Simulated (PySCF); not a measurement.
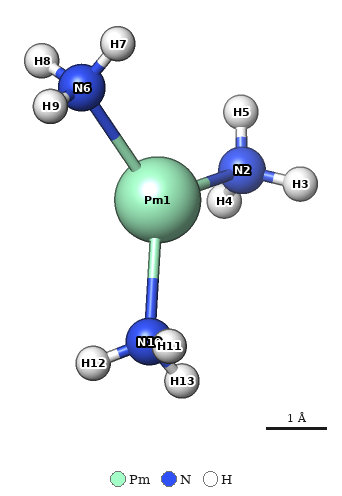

Figure 1. The input geometry of the first run (ball-and-stick view, seen at a tilt; atoms are numbered from 1 in the order of the input). Sticks mark near contacts. Bond lengths as drawn: H–N 1.02 Å and N–Pm 2.57 Å.

**What a change does: single-point calculation on PmN3H9**

System: PmN3H9, charge +3.
Method of the first run: RKS PBE0, Pm lcecp-1-SVP with ECP50, N def2-SVP, H def2-SVP; non-relativistic Hamiltonian with a scalar-relativistic core potential; density fitting (PySCF 2.14.0).

Text and figures count atoms from 1; the logs count them from 0 in places.

Input, the first run:
```python
mol = gto.M(atom='''
Pm     0.00000     0.00000     0.00000
N      2.57000     0.00000     0.00000
H      2.96800    -0.46960     0.81330
H      2.96800    -0.46960    -0.81330
H      2.96800     0.93920    -0.00000
N     -1.28500     2.22570     0.00000
H     -1.07730     2.80510     0.81330
H     -1.07730     2.80510    -0.81330
H     -2.29730     2.10070    -0.00000
N     -1.28500    -2.22570     0.00000
H     -1.89060    -2.33550     0.81330
H     -1.89060    -2.33550    -0.81330
H     -0.67060    -3.03990    -0.00000''',
    basis={'Pm': 'lcecp-1-SVP', 'N': 'def2-SVP', 'H': 'def2-SVP'},
    ecp={'Pm': 'lcecp-1-SVP'},
    charge=3, spin=0)
mf = dft.RKS(mol, xc='PBE0')
mf.grids.atom_grid = (50, 194)  # f atoms: at least (60, 302), unpruned
mf = mf.density_fit()  # Pm AutoAux, N def2-universal-JKFIT, H def2-universal-JKFIT
mf.conv_tol = 1e-08; mf.max_cycle = 55
mf.kernel(dm0)
```

The script is an equivalent of the set-up of the self-consistent field. The run itself was carried out by a driver, which started from the orbitals of the step before it where there was one and computed the further properties.

Command:
```bash
OMP_NUM_THREADS=2 python <driver script>
```

Hardware: 2 threads of Arm Neoverse V1, 24 GiB of memory available, shared host.

Output (the first run):
```
init E= -195.241674344467
  HOMO = -1.13607359862252  LUMO = -0.648431174158939  gap/eV = 13.26943
cycle= 1 E= -201.25765941845  delta_E= -6.02  |g|= 2.37  |ddm|=  3.2
  HOMO = -0.656255505708768  LUMO = -0.633495222452937  gap/eV = 0.61934
cycle= 2 E= -198.97793215947  delta_E= 2.28  |g|= 3.41  |ddm|= 4.26
  HOMO = -0.849201255909815  LUMO = -0.509706676977434  gap/eV = 9.23812
cycle= 3 E= -202.388406467518  delta_E= -3.41  |g|= 0.376  |ddm|= 3.41
  HOMO = -0.880153575077177  LUMO = -0.627846040870149  gap/eV = 6.86564
cycle= 4 E= -202.439997533682  delta_E= -0.0516  |g|= 0.0655  |ddm|= 0.796
  HOMO = -0.869715411826133  LUMO = -0.607682239431004  gap/eV = 7.13029
cycle= 5 E= -202.44114859969  delta_E= -0.00115  |g|= 0.00988  |ddm|= 0.0819
  HOMO = -0.870673370053922  LUMO = -0.607232355743518  gap/eV = 7.16860
cycle= 6 E= -202.441169143277  delta_E= -2.05e-05  |g|= 0.00158  |ddm|= 0.00869
  HOMO = -0.870885592662133  LUMO = -0.607400346609087  gap/eV = 7.16980
cycle= 7 E= -202.441169892221  delta_E= -7.49e-07  |g|= 0.000221  |ddm|= 0.00266
  HOMO = -0.870890142765281  LUMO = -0.607388325984057  gap/eV = 7.17025
cycle= 8 E= -202.441169911862  delta_E= -1.96e-08  |g|= 1.08e-05  |ddm|= 0.0004
  HOMO = -0.870892847199393  LUMO = -0.607390365858588  gap/eV = 7.17027
cycle= 9 E= -202.441169911922  delta_E= -5.95e-11  |g|= 8.46e-06  |ddm|= 3.45e-05
  HOMO = -0.87089152456595  LUMO = -0.607390600700808  gap/eV = 7.17023
Extra cycle  E= -202.441169911907  delta_E= 1.52e-11  |g|= 1.18e-05  |ddm|= 1.54e-05
converged SCF energy = -202.441169911907
```

For the second run the input was changed thus:
```diff
-Pm     0.00000     0.00000     0.00000
-N      2.57000     0.00000     0.00000
-H      2.96800    -0.46960     0.81330
-H      2.96800    -0.46960    -0.81330
-H      2.96800     0.93920    -0.00000
-N     -1.28500     2.22570     0.00000
-H     -1.07730     2.80510     0.81330
-H     -1.07730     2.80510    -0.81330
-H     -2.29730     2.10070    -0.00000
-N     -1.28500    -2.22570     0.00000
-H     -1.89060    -2.33550     0.81330
-H     -1.89060    -2.33550    -0.81330
-H     -0.67060    -3.03990    -0.00000''',
+Pm    -0.00000    -0.00000    -0.20504
+N      2.35311    -0.00136     0.55843
+H      2.58087    -0.63313     1.34777
+H      3.04505    -0.28081    -0.16209
+H      2.72097     0.91134     0.88257
+N     -1.17538     2.03853     0.55843
+H     -0.74213     2.55167     1.34777
+H     -1.27934     2.77749    -0.16209
+H     -2.14973     1.90076     0.88257
+N     -1.17773    -2.03718     0.55843
+H     -1.83875    -1.91853     1.34777
+H     -1.76571    -2.49669    -0.16209
+H     -0.57124    -2.81210     0.88257''',
```

Predict how the results change.

With the same method and basis, the second run lies 4.4 kcal/mol lower. The HOMO goes from −23.70 to −24.29 eV. The LUMO goes from −16.53 to −16.26 eV. The SCF takes 8 iterations against 9. On the same kind of shared host the second run took about 0.64 times as long.

Output (the second run):
```
init E= -195.198112567017
  HOMO = -1.16346124141984  LUMO = -0.668743747098442  gap/eV = 13.46195
cycle= 1 E= -201.237584106135  delta_E= -6.04  |g|=  2.4  |ddm|=  3.2
  HOMO = -0.654251774194571  LUMO = -0.609918811228542  gap/eV = 1.20636
cycle= 2 E= -199.367024748832  delta_E= 1.87  |g|=  3.3  |ddm|= 4.49
  HOMO = -0.886696986633617  LUMO = -0.524677414911661  gap/eV = 9.85105
cycle= 3 E= -202.412085597116  delta_E= -3.05  |g|= 0.323  |ddm|= 3.53
  HOMO = -0.902091446766894  LUMO = -0.617359975460568  gap/eV = 7.74794
cycle= 4 E= -202.446989902808  delta_E= -0.0349  |g|= 0.067  |ddm|= 0.649
  HOMO = -0.891594871186672  LUMO = -0.597206361156837  gap/eV = 8.01072
cycle= 5 E= -202.448244423122  delta_E= -0.00125  |g|= 0.00706  |ddm|= 0.0912
  HOMO = -0.892333217845651  LUMO = -0.597196194940491  gap/eV = 8.03109
cycle= 6 E= -202.448255002946  delta_E= -1.06e-05  |g|= 0.00103  |ddm|= 0.00603
  HOMO = -0.892493916043432  LUMO = -0.597450137129871  gap/eV = 8.02855
cycle= 7 E= -202.448255296339  delta_E= -2.93e-07  |g|= 0.000152  |ddm|= 0.00182
  HOMO = -0.892491658699094  LUMO = -0.5974421948359  gap/eV = 8.02870
cycle= 8 E= -202.448255303735  delta_E= -7.4e-09  |g|= 3.77e-05  |ddm|= 0.000188
  HOMO = -0.892496685394902  LUMO = -0.597443002224602  gap/eV = 8.02882
Extra cycle  E= -202.448255303954  delta_E= -2.19e-10  |g|= 3.19e-05  |ddm|= 6.54e-05
converged SCF energy = -202.448255303954
```

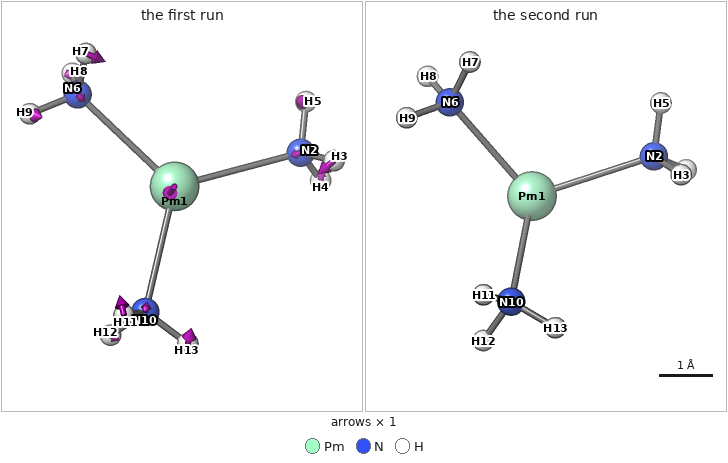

Figure 2. The two input geometries at one scale (ball-and-stick view, seen at a tilt). The pink arrows on the first give the shifts of the atoms after the best rigid fit, at true length. Pm1 moves most after the best rigid fit: 0.80 Å. By element the largest moves are Pm 0.80 Å, H 0.43 Å, N 0.22 Å. Among the contacts that change: Pm1–N10 2.570 → 2.474 Å, N10–H11 1.020 → 1.036 Å.

The two runs side by side:

```csv
quantity,the first run,the second run
outcome,converged,converged
total energy (hartree),−202.441170,−202.448255
HOMO (eV),−23.70,−24.29
LUMO (eV),−16.53,−16.26
SCF iterations,9,8
basis functions,120,120
wall time (shared host),4.4 s,2.8 s
```
